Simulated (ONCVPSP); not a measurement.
## Run report: Bk, pseudopotential generation (part 2 of 2)

Continued. System: berkelium (Bk, Z = 97), core [Xe] 4f14 5d10, reference valence 5f8 6s2 6p6 6d1 7s2, valence charge 19. Method: ONCV potential, PBE, scalar-relativistic, made with ONCVPSP 4.0.1.

**Log (extracts), continued**
```
   n   l     f        eae           eps        diff
   1   0  2.0000-4864.82553580
   2   0  2.0000 -928.64849534
   2   1  6.0000 -755.02983899
   3   0  2.0000 -238.55297751
   3   1  6.0000 -191.00928573
   3   2 10.0000 -153.39253749
   4   0  2.0000  -62.78932500
   4   1  6.0000  -47.31155347
   4   2 10.0000  -32.99592215
   4   3 14.0000  -18.24465272
   5   0  2.0000  -14.41235952
   5   1  6.0000   -9.51180333
   5   2 10.0000   -4.69942505
   5   3  9.0000   -0.37084121   -0.36914678    1.69D-03
   6   0  2.0000   -2.24254103   -2.23817615    4.36D-03
   6   1  6.0000   -1.11325092   -1.11405307   -8.02D-04
   7   0  1.0000   -0.33977471   -0.33946132    3.13D-04

    Total energies and differences
      AE_ref= -3.20772915D+04  AE_tst= -3.20772066D+04  dif=  8.49D-02
      PS_ref= -1.09782552D+02  PS_tst= -1.09694243D+02  dif=  8.83D-02
      PSP excitation error= -3.46D-03

Test configuration 3

   n   l     f        eae           eps        diff
   1   0  2.0000-4865.10353530
   2   0  2.0000 -928.92500109
   2   1  6.0000 -755.30637056
   3   0  2.0000 -238.82821329
   3   1  6.0000 -191.28451380
   3   2 10.0000 -153.66780220
   4   0  2.0000  -63.06472968
   4   1  6.0000  -47.58697931
   4   2 10.0000  -33.27133011
   4   3 14.0000  -18.51992981
   5   0  2.0000  -14.68782850
   5   1  6.0000   -9.78754103
   5   2 10.0000   -4.97565753
   5   3  9.0000   -0.64713203   -0.64529028    1.84D-03
   6   0  2.0000   -2.52149777   -2.51665060    4.85D-03
   6   1  6.0000   -1.38999917   -1.39035582   -3.57D-04

    Total energies and differences
      AE_ref= -3.20772915D+04  AE_tst= -3.20767591D+04  dif=  5.32D-01
      PS_ref= -1.09782552D+02  PS_tst= -1.09246829D+02  dif=  5.36D-01
      PSP excitation error= -3.32D-03

Test configuration 4

psatom: WARNING lschvkbb convergence error n,l,iter=   3   2   3
ea(ii),et,emin,emax -7.015739E-02 -7.717313E-02 -7.717313E-02 -7.717313E-02
run_config: WARNING for fully non-local PS atom, stg. 1
 WARNING no output for configuration 5
```

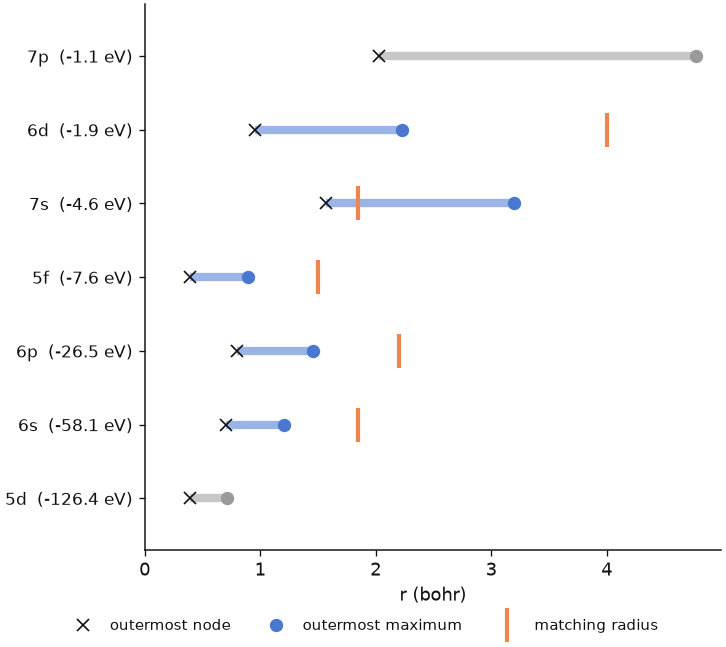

Fig. 1: Outer shells of the all-electron reference atom: each bar runs from the outermost node (or the nucleus) to the outermost maximum of u(r); the tick is the radius chosen for the pseudo-wave. Shells without a tick have no pseudo-wave of their own. Levels, nodes and maxima are from ld1.x, scalar-relativistic.

- Radii against the shells: 6s: 1.85 bohr, outside the maximum; 6p: 2.20 bohr, outside the maximum; 5f: 1.50 bohr, outside the maximum; 7s: 1.85 bohr, between node and maximum; 6d: 4.00 bohr, outside the maximum.

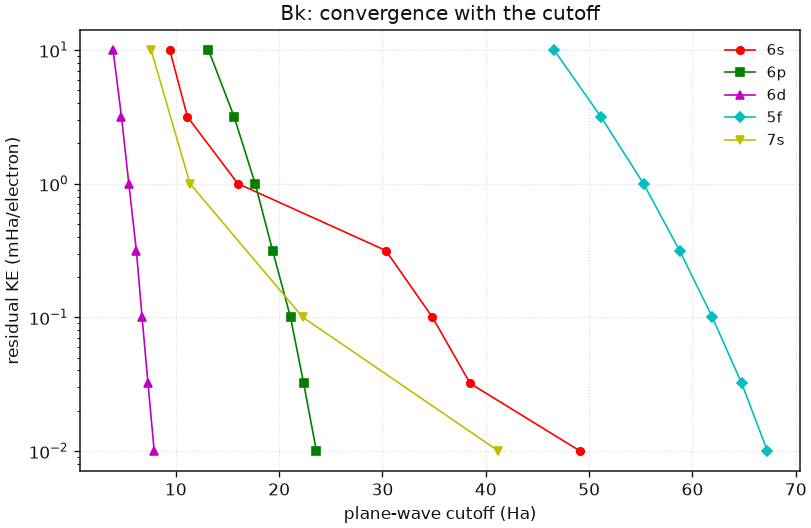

Fig. 2: Residual kinetic energy of the pseudo-waves (the first of each channel, and further valence shells) beyond the plane-wave cutoff, as the generator prints it.

- Hardest wave at 1 mHa per electron: 5f, with rc = 1.50 bohr and qcut = 12.2 1/bohr. The optimisation minimises, but can't always remove, the kinetic energy above qcut²/2 = 74.4 Ha, and a larger rc would as a rule soften the wave at some cost in transferability.
- Cutoffs for the occupied states: 55 Ha for 1 mHa and 62 Ha for 0.1 mHa per electron. The first is set by 5f.
- Cutoffs for 1 mHa per electron: 5f: 55 Ha; 6p: 18 Ha; 6s: 16 Ha; 7s: 11 Ha; 6d: 5.4 Ha. The potential isn't sound: its ghost test gives GHOST(-) flagged for s at -154.1 eV; GHOST(+) flagged for p at 113.9 eV, d at 206.1 eV.

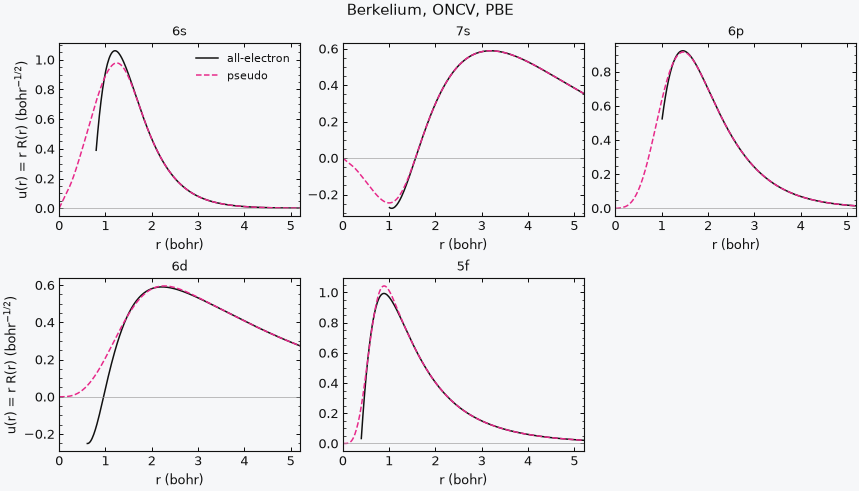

Fig. 3: All-electron valence functions (solid) with their pseudo partners (dashed). The innermost oscillations of some all-electron curves aren't drawn. Reference configuration 5f8 6s2 6p6 6d1 7s2.

- Matching radii: 6s at 1.85 bohr; 7s at 1.85 bohr; 6p at 2.20 bohr; 6d at 4.00 bohr; 5f at 1.50 bohr. The curves merge smoothly, so the plot gives these only roughly.
- Nodes of the pseudo-waves: 6s has no node; 7s has a node at about 1.6 bohr; 6p has no node; 6d has no node; 5f has no node. A node in 7s is expected, since a lower shell of the same l is also in the valence and the two must stay orthogonal.
- Cutoffs needed: 55 Ha (loose) and 62 Ha (tight), as the cutoffs at which the residual kinetic energy of the hardest occupied pseudo-wave falls to 1 and 0.1 mHa per electron.

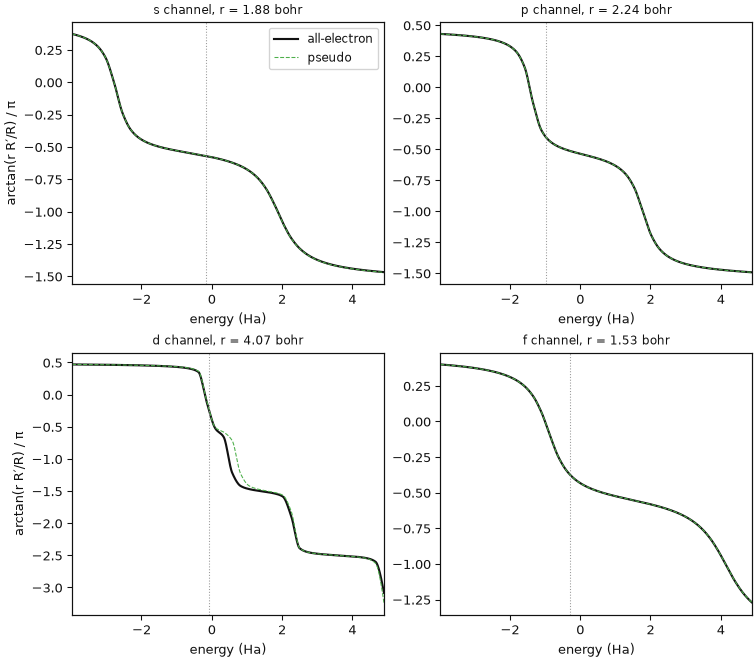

Fig. 4: Unwrapped phase arctan(r R′/R) in units of π against energy, all-electron (solid) and pseudo (dashed); the pseudo phase is matched to the all-electron one at the reference energy. Here R(r) is the radial function. The dotted line marks the reference energy of the channel.

- First channel to depart above its reference energy: the d channel: its phase error passes 0.05 rad 0.2 Ha above its reference energy, while s stays within 0.05 rad to the top of the range.
- Ghost states: Going away from the reference energies, the phases part by more than π/2 in: d at about 0.6 Ha (above its reference energy, pseudo phase higher). Such a step is either a state that only one of the two atoms has or an ordinary level shifted in energy. The separate test gives: GHOST(-) flagged for s at -154.1 eV; GHOST(+) flagged for p at 113.9 eV, d at 206.1 eV. The bound ghosts lie below the range of the plot.

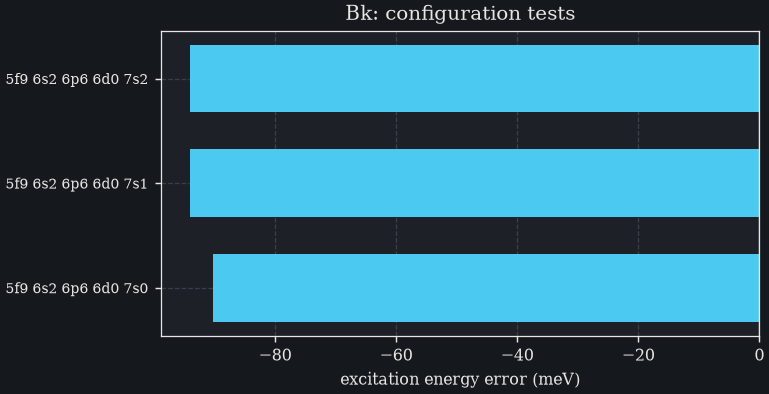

Fig. 5: Errors, all-electron minus pseudo, of the energies of valence configurations relative to the unpolarised reference 5f8 6s2 6p6 6d1 7s2. Not all tests gave a result: 1 of 4 tests not solved.

- Worst configuration: 5f9 6s2 6p6 6d0 7s2 (neutral): the error is -94 meV on an all-electron energy of -4.22 eV relative to the reference, or 2.2 %.
- Configurations within 10 meV and within 50 meV: 0 and 0 of 3.
- Errors in meV: 5f9 6s2 6p6 6d0 7s2: -94; 5f9 6s2 6p6 6d0 7s1: -94; 5f9 6s2 6p6 6d0 7s0: -90.

Outcome of the run: generated, with a ghost state.

Time and hardware: the ONCVPSP run behind this needed 6.9 s of wall time on one thread (processor not recorded).
